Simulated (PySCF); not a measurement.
# NMR shielding calculation, with input and output: Ge2SiH7F

The run: NMR shielding calculation of Ge2SiH7F, SMILES F[SiH2][GeH2][GeH3]. Method and program: GIAO BP86/cc-pVTZ NMR shielding, non-relativistic, IEF-PCM chloroform (PySCF 2.14.0).

The geometry comes from this level: GFN2-xTB. It belongs to a series of runs on one base structure; here: solvent chloroform; BP86/cc-pVTZ; conv 1e-08. Figures and captions count atoms from 1; the log counts them from 0 in places.

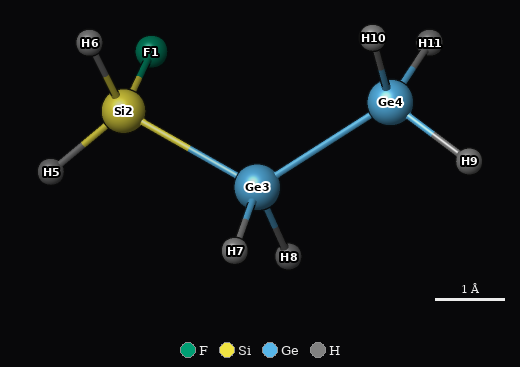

Figure 1. The input geometry (ball-and-stick view, seen at a tilt; atoms are numbered from 1 in the order of the input). Sticks mark near contacts. Bond lengths as drawn: F–Si 1.61 Å, Ge–Ge 2.38 Å, Ge–H 1.50 to 1.51 Å, Ge–Si 2.34 Å and H–Si 1.46 Å.

The input:
```
{"job": {"kind": "nmr", "xc": "BP86", "basis": "cc-pVTZ", "solvent": "chloroform", "pop": true, "scf": {"conv": 1e-08}}, "charge": 0, "multiplicity": 1}
F     -1.626292     2.161211     0.459854
Si    -1.959867     0.586369     0.467916
Ge    -0.216483    -0.453761    -0.687699
Ge     2.028843    -0.292615     0.096146
H     -3.255488     0.496609    -0.190546
H     -2.035397     0.250011     1.884407
H     -0.516258    -1.932228    -0.818984
H     -0.203219    -0.047423    -2.145224
H      3.021014    -1.059565    -0.728593
H      2.208562    -0.815223     1.492836
H      2.560008     1.109287     0.143925
```

The first line tells a small driver script what to run in PySCF; the rest is the geometry in Å.

Hardware: 1 CPU thread, shared host.

Run as:
```bash
OMP_NUM_THREADS=1 python <driver script> task.json out
```

Output:
```
final grid: 87216 points
cycle   1  E = -4548.1900786124  dE = -9.807e-01  |g| = 9.537e-01  |ddm| = 5.995e+00
cycle   2  E = -4547.9415811123  dE =  2.485e-01  |g| = 1.588e+00  |ddm| = 2.433e+00
cycle   3  E = -4548.2764649408  dE = -3.349e-01  |g| = 3.447e-01  |ddm| = 1.714e+00
cycle   4  E = -4548.2925793643  dE = -1.611e-02  |g| = 3.799e-02  |ddm| = 3.593e-01
cycle   5  E = -4548.2927870292  dE = -2.077e-04  |g| = 1.690e-02  |ddm| = 9.479e-02
cycle   6  E = -4548.2928730577  dE = -8.603e-05  |g| = 4.394e-03  |ddm| = 3.926e-02
cycle   7  E = -4548.2928780491  dE = -4.991e-06  |g| = 9.056e-04  |ddm| = 7.796e-03
cycle   8  E = -4548.2928781361  dE = -8.698e-08  |g| = 2.125e-04  |ddm| = 1.407e-03
cycle   9  E = -4548.2928781435  dE = -7.409e-09  |g| = 4.278e-05  |ddm| = 2.979e-04
converged SCF energy = -4548.2928781435

GIAO shielding tensors (ppm)
atom      isotropic    diamagn.    paramagn.     s11        s22        s33       span
  0 F      406.621     466.265     -59.644    354.834    425.852    439.177     84.343
  1 Si     320.021     886.100    -566.079    231.833    305.159    423.070    191.237
  2 Ge    1725.527    2756.143   -1030.616   1705.013   1717.693   1753.877     48.863
  3 Ge    1677.449    2754.593   -1077.144   1641.170   1664.460   1726.715     85.546
  4 H       25.438      28.159      -2.720     21.569     24.516     30.230      8.661
  5 H       25.576      29.109      -3.533     22.070     24.577     30.080      8.010
  6 H       28.343      29.231      -0.888     21.253     23.103     40.672     19.419
  7 H       28.030      29.348      -1.318     21.015     22.864     40.209     19.194
  8 H       28.114      28.847      -0.733     21.200     22.458     40.685     19.485
  9 H       28.208      29.423      -1.214     21.368     22.724     40.534     19.166
 10 H       28.195      29.442      -1.247     21.320     22.857     40.408     19.088
```

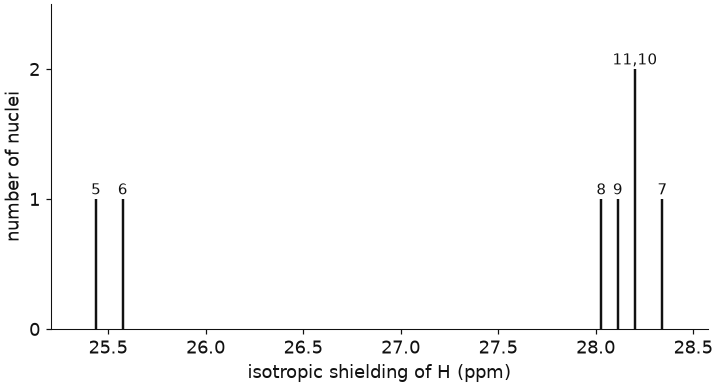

Figure 2. Isotropic shieldings of the hydrogen nuclei in this fixed geometry, labelled by atom number; shielding grows to the right, so chemical shift grows to the left. The least shielded is H5 (25.4 ppm), the most shielded H7 (28.3 ppm).

Summary:

| quantity | value |
| --- | --- |
| outcome | converged |
| total energy | −4548.292878 hartree |
| HOMO | −7.16 eV |
| LUMO | −1.59 eV |
| dipole moment | 1.44 D |
| isotropic shielding, F | 406.6 ppm |
| isotropic shielding, Si | 320.0 ppm |
| isotropic shielding, Ge | 1677.4 to 1725.5 ppm |
| isotropic shielding, H | 25.4 to 28.3 ppm |
| wall time | 25 s |
| peak memory | 0.93 GiB |

Settings chosen away from the usual ones: solvent chloroform; BP86/cc-pVTZ; conv 1e-08. Spin–orbit coupling is left out, which matters for the heavy atoms.

Hardware used: one thread of Arm Neoverse V2. The machine was shared with other jobs.
